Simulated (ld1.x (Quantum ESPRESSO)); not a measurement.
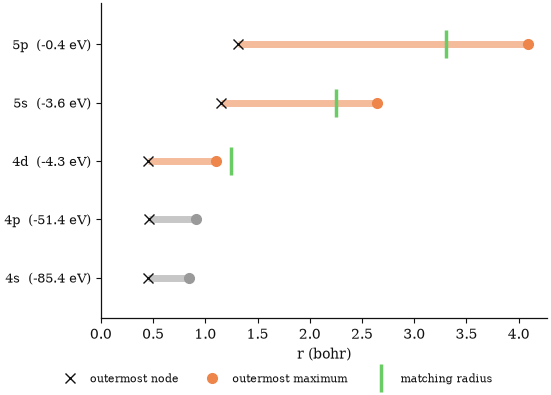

Figure 1. Outer shells of the all-electron reference atom: each bar runs from the outermost node (or the nucleus) to the outermost maximum of u(r); the tick is the radius chosen for the pseudo-wave. Shells without a tick have no pseudo-wave of their own. Levels, nodes and maxima are from ld1.x, scalar-relativistic.

- Radii against the shells: 4d: 1.25 bohr, outside the maximum; 5s: 2.25 bohr, between node and maximum; 5p: 3.30 bohr, between node and maximum. The s channel couldn't be tested for ghost states or cutoffs, since the overlap operator isn't positive definite there.

# Pd: pseudopotential generation (part 1 of 2)

System: palladium (Pd, Z = 46), core [Kr], reference valence 4d10 5s0 5p0, valence charge 10.
Method: PAW potential, LDA (PZ), scalar-relativistic, made with ld1.x (Quantum ESPRESSO) 7.5.

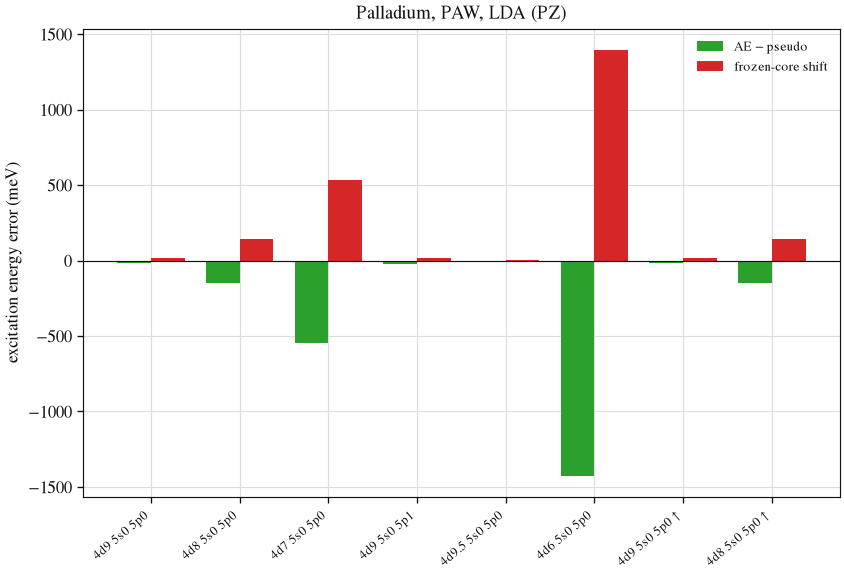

Figure 2. Errors, all-electron minus pseudo, of the energies of valence configurations relative to the unpolarised reference 4d10 5s0 5p0. An arrow marks spin-polarised runs filled by Hund’s rule. The frozen-core shift is the all-electron excitation energy with the core held at its reference shape less the relaxed one. Not all tests gave a result: 1 of 9 tests not solved.

- Worst configuration: 4d6 5s0 5p0 (charge +4): the error is -1426 meV on an all-electron energy of +114.62 eV relative to the reference, or 1.2 %.
- Configurations within 10 meV and within 50 meV: 1 and 4 of 8.

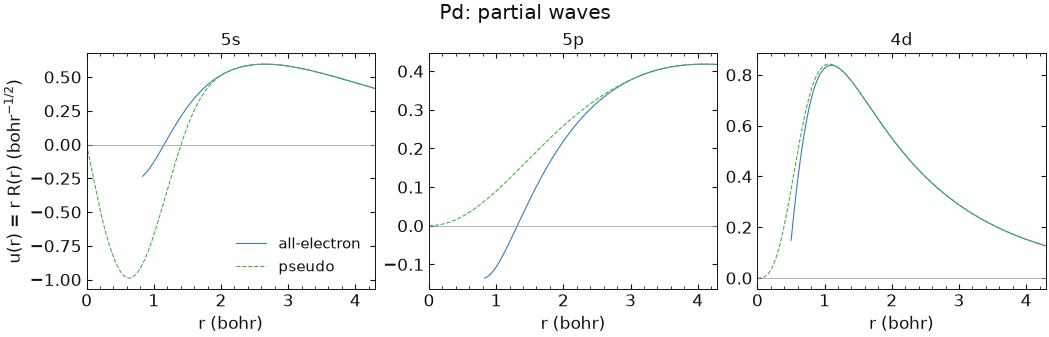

Figure 3. Pseudo-waves (dashed) against the all-electron radial functions (solid). The innermost oscillations of some all-electron curves aren't drawn. Reference configuration 4d10 5s0 5p0.

- Matching radii: 5s at 2.25 bohr; 5p at 3.30 bohr; 4d at 1.25 bohr. The curves merge smoothly, so the plot gives these only roughly.
- Nodes of the pseudo-waves: 5s has a node at about 1.4 bohr; 5p has no node; 4d has no node. The node in 5s is a flaw: the lowest valence state of a channel should be nodeless.

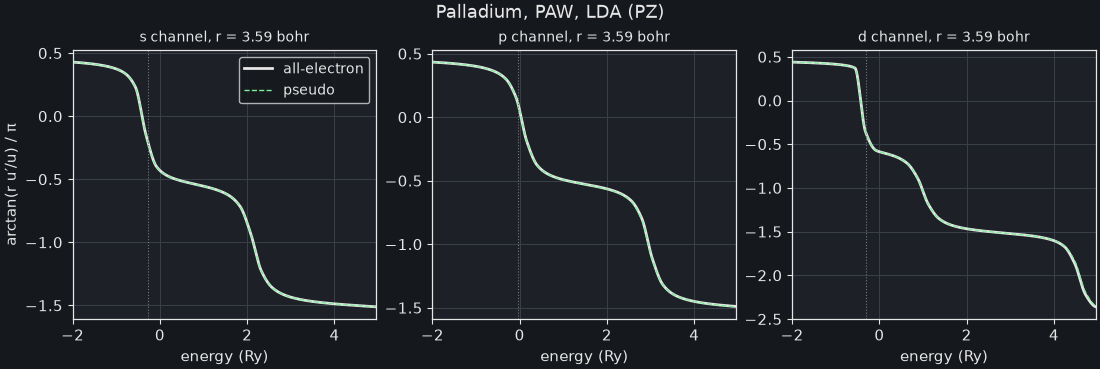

Figure 4. Unwrapped phase arctan(r u′/u) in units of π against energy, all-electron (solid) and pseudo (dashed); the pseudo phase is matched to the all-electron one at the reference energy. Here u = r R(r). A near-vertical step is a level narrower than the spacing of the points behind the curves. The dotted line marks the reference energy of the channel.

- Range over which the phases agree within 0.05 rad: s: over the whole range drawn; p: over the whole range drawn; d: up to about 4.4 Ry.
- First channel to depart above its reference energy: the d channel: its phase error passes 0.05 rad 4.7 Ry above its reference energy, while s stays within 0.05 rad to the top of the range.

Input and output of the run follow.

## Input
```
 &input
   title='Pd', zed=46., rel=1, dft='PZ', iswitch=3,
   config='[Kr] 4d10 5s0 5p0',
   nld=3, rlderiv=3.60, eminld=-2.0, emaxld=5.0, deld=0.02
 /
 &inputp
   pseudotype=3, lpaw=.true., tm=.true., lloc=-2, rcloc=2.45,
   nlcc=.true., new_core_ps=.true., rcore=0.95,
   which_augfun='PSQ', rmatch_augfun_nc=.true.,
   file_pseudopw='Pd.UPF', file_wfcaegen='ae.wfc', file_wfcncgen='nc.wfc', file_beta='beta', file_chi='chi', file_wfcusgen='us.wfc'
 /
6
5S  1  0   0.00   0.00  2.05  2.25  0.0
5S  1  0   0.00   2.70  2.05  2.25  0.0
5P  2  1   0.00   0.00  2.45  3.30  0.0
5P  2  1   0.00   3.55  2.45  3.30  0.0
4D  3  2  10.00   0.00  0.95  1.25  0.0
4D  3  2   0.00   1.00  0.95  1.25  0.0
 &test
   configts(1)='4d10 5s0 5p0'
 /
```

## Input of the test run
```
 &input
   title='Pd', zed=46., rel=1, dft='PZ', iswitch=2,
   config='[Kr] 4d10 5s0 5p0'
 /
 &test
   file_pseudo='Pd.UPF', nconf=10,
   configts(1)='4d10 5s0 5p0',
   configts(2)='4d9 5s0 5p0',
   configts(3)='4d8 5s0 5p0',
   configts(4)='4d7 5s0 5p0',
   configts(5)='4d9 5s0 5p1',
   configts(6)='4d9.5 5s0 5p0',
   configts(7)='4d9 5s1 5p0',
   configts(8)='4d6 5s0 5p0',
   configts(9)='4d9 5s0 5p0', lsdts(9)=1,
   configts(10)='4d8 5s0 5p0', lsdts(10)=1
 /
```

Run as:
```bash
ld1.x < Pd.in > Pd.out
```

## Output
```
     Program LD1 v.7.5
     --------------------------- All-electron run ----------------------------

     Pd
     scalar relativistic calculation

     atomic number is 46.00
     dft =PZ   lsd =0 sic =0 latt =0  beta=0.20 tr2=1.0E-14
     Exchange-correlation= PZ
                           (   1   1   0   0   0   0   0)
     mesh =1235 r(mesh) =  99.12271 a.u. xmin = -7.00 dx = 0.01250
     1 Ry =  13.60569312 eV, c = 137.03599908

     n l     nl                  e(Ry)          e(Ha)          e(eV)
     1 0     1S 1( 2.00)     -1773.9483      -886.9741    -24135.7958
     2 0     2S 1( 2.00)      -259.0643      -129.5322     -3524.7496
     2 1     2P 1( 6.00)      -232.4225      -116.2113     -3162.2694
     3 0     3S 1( 2.00)       -46.6700       -23.3350      -634.9781
     3 1     3P 1( 6.00)       -37.9127       -18.9564      -515.8290
     4 0     4S 1( 2.00)        -6.2796        -3.1398       -85.4386
     4 1     4P 1( 6.00)        -3.7751        -1.8876       -51.3634
     3 2     3D 1(10.00)       -23.9579       -11.9790      -325.9644
     4 2     4D 1(10.00)        -0.3169        -0.1585        -4.3119
     5 0     5S 1( 0.00)        -0.2660        -0.1330        -3.6188
     5 1     5P 1( 0.00)        -0.0264        -0.0132        -0.3589

     final scf error:  3.8E-15 reached in  21 iterations

     Etot =  -10082.261635 Ry,   -5041.130817 Ha, -137176.157790 eV

     Ekin =   10455.016190 Ry,    5227.508095 Ha,  142247.741872 eV
     Encl =  -24372.667234 Ry,  -12186.333617 Ha, -331607.030971 eV
     Eh   =    4113.580269 Ry,    2056.790135 Ha,   55968.110777 eV
     Exc  =    -278.190860 Ry,    -139.095430 Ha,   -3784.979469 eV

     normalization and overlap integrals

     s(1S/1S) =  1.000000  <r> =   0.0319  <r2> =    0.0014  r(max) =   0.0207
     s(2S/2S) =  1.000000  <r> =   0.1385  <r2> =    0.0226  r(max) =   0.1175
     s(2P/2P) =  1.000000  <r> =   0.1207  <r2> =    0.0178  r(max) =   0.0938
     s(3S/3S) =  1.000000  <r> =   0.3800  <r2> =    0.1652  r(max) =   0.3443
     s(3P/3P) =  1.000000  <r> =   0.3792  <r2> =    0.1671  r(max) =   0.3358
     s(4S/4S) =  1.000000  <r> =   0.9458  <r2> =    1.0156  r(max) =   0.8469
     s(4P/4P) =  1.000000  <r> =   1.0435  <r2> =    1.2525  r(max) =   0.9129
     s(3D/3D) =  1.000000  <r> =   0.3579  <r2> =    0.1529  r(max) =   0.2819
     s(4D/4D) =  1.000000  <r> =   1.5916  <r2> =    3.2511  r(max) =   1.1012
     s(5S/5S) =  1.000000  <r> =   3.3534  <r2> =   13.1390  r(max) =   2.6415
     s(5P/5P) =  1.000000  <r> =   5.9576  <r2> =   44.9683  r(max) =   4.0913

     ------------------------ End of All-electron run ------------------------

     --------------------- Generating PAW atomic setup --------------------

      Generating local potential from pseudized AE potential:
      Matching radius rcloc =   2.4500
      Enforcing V''(0)=0 (lloc=-2)

      Local pseudo, rcloc= 2.451 Estimated cut-off energy=     5.44 Ry

      Computing core charge for nlcc:

       r > 0.96 : true rho core
      Core charge pseudized with two Bessel functions
      Integrated core pseudo-charge :  11.32
      Wfc-us  5S rcutus= 2.274  Estimated cut-off energy=    23.44 Ry
      Wfc-us  5S rcutus= 2.274  Estimated cut-off energy=    13.17 Ry
      Wfc-us  5P rcutus= 3.308  Estimated cut-off energy=     6.66 Ry
      Wfc-us  5P rcutus= 3.308  Estimated cut-off energy=     6.62 Ry
      Wfc-us  4D rcutus= 1.248  Estimated cut-off energy=    72.14 Ry
      Wfc-us  4D rcutus= 1.248  Estimated cut-off energy=    75.38 Ry

     Required augmentation: PSQ   radius:    3.300000

     Q pseudized with Bessel functions
     Expected ecutrho=     420.3169 due to l1=  2   l2=  2

     Estimated PAW energy = -321.238597 Ryd

     The PAW screened D coefficients
    -2.05666    -0.43652     0.00000     0.00000     0.00000     0.00000
    -0.43652     0.53713     0.00000     0.00000     0.00000     0.00000
     0.00000     0.00000     0.06353     0.12387     0.00000     0.00000
     0.00000     0.00000     0.12387     0.09528     0.00000     0.00000
     0.00000     0.00000     0.00000     0.00000    -4.23480    -3.28435
     0.00000     0.00000     0.00000     0.00000    -3.28435    -2.60558

     The PAW descreened D coefficients (US)
    -3.43338     0.14670     0.00000     0.00000     0.00000     0.00000
     0.14670     0.40066     0.00000     0.00000     0.00000     0.00000
     0.00000     0.00000     0.03507     0.01179     0.00000     0.00000
     0.00000     0.00000     0.01179    -0.42010     0.00000     0.00000
     0.00000     0.00000     0.00000     0.00000    -4.08833    -3.15573
     0.00000     0.00000     0.00000     0.00000    -3.15573    -2.49276

     ------------------- End of pseudopotential generation -------------------

     --------------------------- All-electron run ----------------------------

     Pd
     scalar relativistic calculation

     atomic number is 46.00
     dft = SLA  PZ   NOGX NOGC   lsd =0 sic =0 latt =0  beta=0.20 tr2=1.0E-14
     Exchange-correlation=  SLA  PZ   NOGX NOGC
                           (   1   1   0   0   0   0   0)
     mesh =1235 r(mesh) =  99.12271 a.u. xmin = -7.00 dx = 0.01250
     1 Ry =  13.60569312 eV, c = 137.03599908

     n l     nl                  e(Ry)          e(Ha)          e(eV)
     1 0     1S 1( 2.00)     -1773.9483      -886.9741    -24135.7958
     2 0     2S 1( 2.00)      -259.0643      -129.5322     -3524.7496
     2 1     2P 1( 6.00)      -232.4225      -116.2113     -3162.2694
     3 0     3S 1( 2.00)       -46.6700       -23.3350      -634.9781
     3 1     3P 1( 6.00)       -37.9127       -18.9564      -515.8290
     4 0     4S 1( 2.00)        -6.2796        -3.1398       -85.4386
     4 1     4P 1( 6.00)        -3.7751        -1.8876       -51.3634
     3 2     3D 1(10.00)       -23.9579       -11.9790      -325.9644
     4 2     4D 1(10.00)        -0.3169        -0.1585        -4.3119
     5 0     5S 1( 0.00)        -0.2660        -0.1330        -3.6188
     5 1     5P 1( 0.00)        -0.0264        -0.0132        -0.3589

     final scf error:  3.8E-15 reached in  21 iterations

     Etot =  -10082.261635 Ry,   -5041.130817 Ha, -137176.157790 eV

     Ekin =   10455.016190 Ry,    5227.508095 Ha,  142247.741872 eV
     Encl =  -24372.667234 Ry,  -12186.333617 Ha, -331607.030971 eV
     Eh   =    4113.580269 Ry,    2056.790135 Ha,   55968.110777 eV
     Exc  =    -278.190860 Ry,    -139.095430 Ha,   -3784.979469 eV

     normalization and overlap integrals

     s(1S/1S) =  1.000000  <r> =   0.0319  <r2> =    0.0014  r(max) =   0.0207
     s(2S/2S) =  1.000000  <r> =   0.1385  <r2> =    0.0226  r(max) =   0.1175
     s(2P/2P) =  1.000000  <r> =   0.1207  <r2> =    0.0178  r(max) =   0.0938
     s(3S/3S) =  1.000000  <r> =   0.3800  <r2> =    0.1652  r(max) =   0.3443
     s(3P/3P) =  1.000000  <r> =   0.3792  <r2> =    0.1671  r(max) =   0.3358
     s(4S/4S) =  1.000000  <r> =   0.9458  <r2> =    1.0156  r(max) =   0.8469
     s(4P/4P) =  1.000000  <r> =   1.0435  <r2> =    1.2525  r(max) =   0.9129
     s(3D/3D) =  1.000000  <r> =   0.3579  <r2> =    0.1529  r(max) =   0.2819
     s(4D/4D) =  1.000000  <r> =   1.5916  <r2> =    3.2511  r(max) =   1.1012
     s(5S/5S) =  1.000000  <r> =   3.3534  <r2> =   13.1390  r(max) =   2.6415
     s(5P/5P) =  1.000000  <r> =   5.9576  <r2> =   44.9683  r(max) =   4.0913

     ------------------------ End of All-electron run ------------------------

     Computing logarithmic derivative in   3.58812

       Warning: n=1, l=0 expected 0 nodes, found 1
       Setting wfc to zero for this iteration
       (This warning will only be printed once per wavefunction)

       Zero norm: self consistency problem; state:  2 (l=  0, j=0.0)
     Computing logarithmic derivative in   3.58812
     Computing the partial wave expansion
     R is outside the sphere for l=    0 j= 0.00
     R is outside the sphere for l=    0 j= 0.00
     R is outside the sphere for l=    1 j= 0.00
     R is outside the sphere for l=    1 j= 0.00
     R is outside the sphere for l=    2 j= 0.00
     R is outside the sphere for l=    2 j= 0.00

     ---------------------- Testing the pseudopotential ----------------------

     Pd
     scalar relativistic calculation

     atomic number is 46.00   valence charge is 10.00
     dft = SLA  PZ   NOGX NOGC   lsd =0 sic =0 latt =0  beta=0.20 tr2=1.0E-14
     mesh =1235 r(mesh) =  99.12271 xmin = -7.00 dx = 0.01250

     n l     nl             e AE (Ry)        e PS (Ry)    De AE-PS (Ry)
     3 2     4D   1(10.00)       -0.31692       -0.31692        0.00000
     1 0     5S   1( 0.00)       -0.26598       -0.26598        0.00000
     2 1     5P   1( 0.00)       -0.02638       -0.02638        0.00000

     eps = 1.4E-16  iter =  4

     Etot =  -10082.261635 Ry,   -5041.130817 Ha, -137176.157790 eV
     Etotps =  -321.238602 Ry,    -160.619301 Ha,   -4370.673833 eV

     Ekin =     128.911641 Ry,      64.455821 Ha,    1753.932232 eV
     Encl =    -230.210728 Ry,    -115.105364 Ha,   -3132.176524 eV
     Ehrt =      58.251342 Ry,      29.125671 Ha,     792.549879 eV
     Ecxc =    -278.190856 Ry,    -139.095428 Ha,   -3784.979420 eV
     (Ecc =     -19.303388 Ry,      -9.651694 Ha,    -262.635972 eV)

     ---------------------- End of pseudopotential test ----------------------
```

## Output of the test run (extracts)
```
     ---------------------- Testing the pseudopotential ----------------------

     Pd
     scalar relativistic calculation

     atomic number is 46.00   valence charge is 10.00
     dft =SLA  PZ   NOGX NOGC   lsd =0 sic =0 latt =0  beta=0.20 tr2=1.0E-14
     mesh =1235 r(mesh) =  99.12271 xmin = -7.00 dx = 0.01250

     n l     nl             e AE (Ry)        e PS (Ry)    De AE-PS (Ry)
     3 2     4D   1(10.00)       -0.31692       -0.31692        0.00000
     1 0     5S   1( 0.00)       -0.26598       -0.26598        0.00000
     2 1     5P   1( 0.00)       -0.02638       -0.02638        0.00000

     eps = 1.4E-16  iter =  4

     Etot =  -10082.261635 Ry,   -5041.130817 Ha, -137176.157790 eV
     Etotps =  -321.238602 Ry,    -160.619301 Ha,   -4370.673833 eV

     Ekin =     128.911641 Ry,      64.455821 Ha,    1753.932232 eV
     Encl =    -230.210728 Ry,    -115.105364 Ha,   -3132.176524 eV
     Ehrt =      58.251342 Ry,      29.125671 Ha,     792.549879 eV
     Ecxc =    -278.190856 Ry,    -139.095428 Ha,   -3784.979420 eV
     (Ecc =     -19.303388 Ry,      -9.651694 Ha,    -262.635972 eV)

     ---------------------- End of pseudopotential test ----------------------

     ---------------------- Testing the pseudopotential ----------------------

     Pd
     scalar relativistic calculation

     atomic number is 46.00   valence charge is 10.00
     dft =SLA  PZ   NOGX NOGC   lsd =0 sic =0 latt =0  beta=0.20 tr2=1.0E-14
     mesh =1235 r(mesh) =  99.12271 xmin = -7.00 dx = 0.01250

     n l     nl             e AE (Ry)        e PS (Ry)    De AE-PS (Ry)
     3 2     4D   1( 9.00)       -1.09420       -1.09795        0.00375
     1 0     5S   1( 0.00)       -0.83649       -0.83649        0.00000
     2 1     5P   1( 0.00)       -0.46931       -0.46928       -0.00003

     eps = 1.7E-15  iter =  7

     Etot =  -10081.571572 Ry,   -5040.785786 Ha, -137166.769000 eV
     Etotps =  -320.547223 Ry,    -160.273612 Ha,   -4361.267149 eV
     dEtot_ae =       0.690063 Ry
     dEtot_ps =       0.691379 Ry,   Delta E=      -0.001315 Ry

     Ekin =     127.610641 Ry,      63.805321 Ha,    1736.231224 eV
     Encl =    -221.373483 Ry,    -110.686742 Ha,   -3011.939678 eV
     Ehrt =      50.674687 Ry,      25.337343 Ha,     689.464236 eV
     Ecxc =    -277.459068 Ry,    -138.729534 Ha,   -3775.022930 eV
     (Ecc =     -19.303388 Ry,      -9.651694 Ha,    -262.635972 eV)

     ---------------------- End of pseudopotential test ----------------------

     ---------------------- Testing the pseudopotential ----------------------

     Pd
     scalar relativistic calculation

     atomic number is 46.00   valence charge is 10.00
     dft =SLA  PZ   NOGX NOGC   lsd =0 sic =0 latt =0  beta=0.20 tr2=1.0E-14
     mesh =1235 r(mesh) =  99.12271 xmin = -7.00 dx = 0.01250

     n l     nl             e AE (Ry)        e PS (Ry)    De AE-PS (Ry)
     3 2     4D   1( 8.00)       -2.02678       -2.04376        0.01698  !
     1 0     5S   1( 0.00)       -1.51294       -1.51294        0.00000
     2 1     5P   1( 0.00)       -1.04520       -1.04812        0.00292

     eps = 2.6E-15  iter =  7

     Etot =  -10080.022147 Ry,   -5040.011074 Ha, -137145.688006 eV
     Etotps =  -318.988325 Ry,    -159.494162 Ha,   -4340.057258 eV
     dEtot_ae =       2.239488 Ry
     dEtot_ps =       2.250277 Ry,   Delta E=      -0.010789 Ry

     Ekin =     124.258631 Ry,      62.129316 Ha,    1690.624806 eV
     Encl =    -209.251224 Ry,    -104.625612 Ha,   -2847.007944 eV
     Ehrt =      42.448855 Ry,      21.224427 Ha,     577.546092 eV
     Ecxc =    -276.444587 Ry,    -138.222293 Ha,   -3761.220213 eV
     (Ecc =     -19.303388 Ry,      -9.651694 Ha,    -262.635972 eV)

     ---------------------- End of pseudopotential test ----------------------

     ---------------------- Testing the pseudopotential ----------------------

     Pd
     scalar relativistic calculation

     atomic number is 46.00   valence charge is 10.00
     dft =SLA  PZ   NOGX NOGC   lsd =0 sic =0 latt =0  beta=0.20 tr2=1.0E-14
     mesh =1235 r(mesh) =  99.12271 xmin = -7.00 dx = 0.01250

     n l     nl             e AE (Ry)        e PS (Ry)    De AE-PS (Ry)
     3 2     4D   1( 7.00)       -3.07666       -3.12060        0.04394  !
     1 0     5S   1( 0.00)       -2.27029       -2.27029        0.00000
     2 1     5P   1( 0.00)       -1.71321       -1.72615        0.01295  !

     eps = 4.5E-16  iter =  7

     Etot =  -10077.479460 Ry,   -5038.739730 Ha, -137111.092985 eV
     Etotps =  -316.416189 Ry,    -158.208094 Ha,   -4305.061562 eV
     dEtot_ae =       4.782175 Ry
     dEtot_ps =       4.822413 Ry,   Delta E=      -0.040238 Ry

     Ekin =     118.503910 Ry,      59.251955 Ha,    1612.327835 eV
     Encl =    -193.911772 Ry,     -96.955886 Ha,   -2638.304061 eV
     Ehrt =      34.176334 Ry,      17.088167 Ha,     464.992709 eV
     Ecxc =    -275.184661 Ry,    -137.592330 Ha,   -3744.078046 eV
     (Ecc =     -19.303388 Ry,      -9.651694 Ha,    -262.635972 eV)

     ---------------------- End of pseudopotential test ----------------------
```

(Continued in part 2.) Outcome of the run: generated; ld1.x warns of wrong node counts.

Time and hardware: the run behind this needed 3.1 s of wall time on one thread (processor not recorded).
